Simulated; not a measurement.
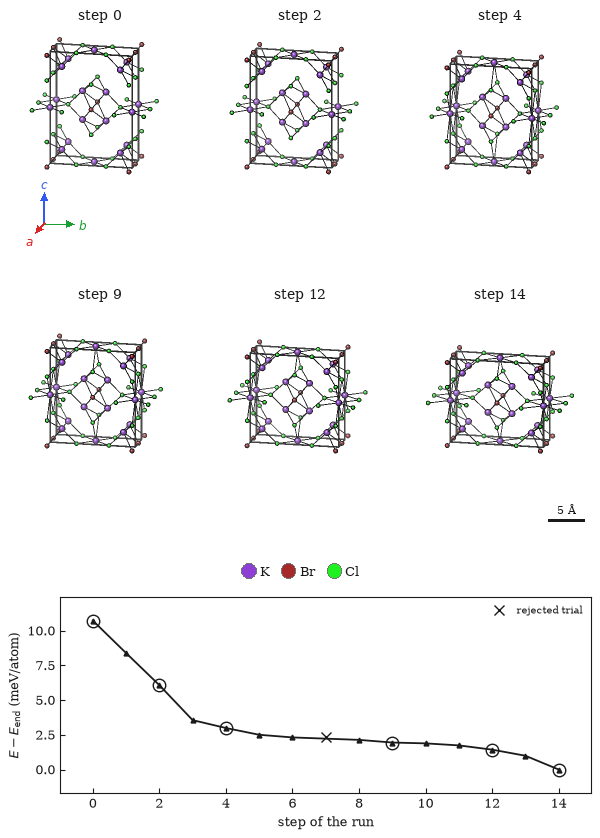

Frames of a relaxation of crystalline K₅BrCl₄ (built on the Li5SbS4-71 type type), marked on the history of the run. The picture is a ball-and-stick view of the conventional cell (2 times the calculation's cell), seen slightly off an axis. Lengths and directions refer to the drawn axes.

All numbers below come from an electronic-structure code, DFT, r2SCAN+rVV10, plane waves, PAW. (plane-wave cutoff 500 eV; k-point mesh 6 × 6 × 6; occupations fermi dirac; smearing width 0.03 eV; no spin polarisation; cell and atoms relaxed; force threshold 0.01 eV/Å; at most 120 steps)

What happens along the run?

The run was cut off at its time limit before the relaxation converged, so the last structure is only a point on the way. After 13 accepted moves (14 points after the start) the energy has fallen by 10.7 meV per atom. The largest force component goes from 0.12 to 0.058 eV/Å. Pressure: 0.05 GPa at the start and 0.34 GPa at the end. The line search rejected the trial step at point 7 of the run. The largest moves relative to the cell, 0.85 Å, are those of Cl atoms. By element the largest moves are Cl 0.85 Å, K 0.47 Å. Br stays in place. The drawn cell changes as follows: a 4.202 → 4.026 Å (−4.2 %), b 11.734 → 13.323 Å (+13.5 %), c 16.205 → 12.043 Å (−25.7 %); the volume changes by −19.1 %. Near-neighbour distances that change, for instance: Cl–K 4.924 → 3.182 Å, Cl–K 2.985 → 3.403 Å, Br–K 3.406 → 3.307 Å, K–K 3.363 → 3.441 Å. New bonds form: Cl–K (4.92 → 3.18 Å). Among the angles between lasting bonds that change: K–Cl–K 89.5° → 72.5°, Cl–K–Cl 89.5° → 72.5°, Cl–K–Cl 90.5° → 107.5°. The space group stays Immm (No. 71). From step 0 to 2: Cl atoms move most (0.27 Å), volume −5.3 %, energy −4.6 meV per atom. From step 2 to 4: Cl atoms move most (0.24 Å), volume −7.2 %, energy −3.1 meV per atom. From step 4 to 9: Cl atoms move most (0.12 Å), volume −2.4 %, energy −1.0 meV per atom. From step 9 to 12: Cl atoms move most (0.16 Å), volume −3.8 %, energy −0.5 meV per atom. From step 12 to 14: Cl atoms move most (0.18 Å), volume −1.9 %, energy −1.4 meV per atom.

The r2SCAN+rVV10 relaxation behind this (10 atoms in its input) was stopped at its time limit after 7.6 min of wall time on 4 threads of Arm Neoverse V2, with a peak memory of 2.6 GiB. Launch command: `dft run input.yaml --threads 4 --pin off --max-ram 4608MiB --backend cpu --events-out ev --progress --plain --runs-dir out`. The host was shared, and the program was a development build.
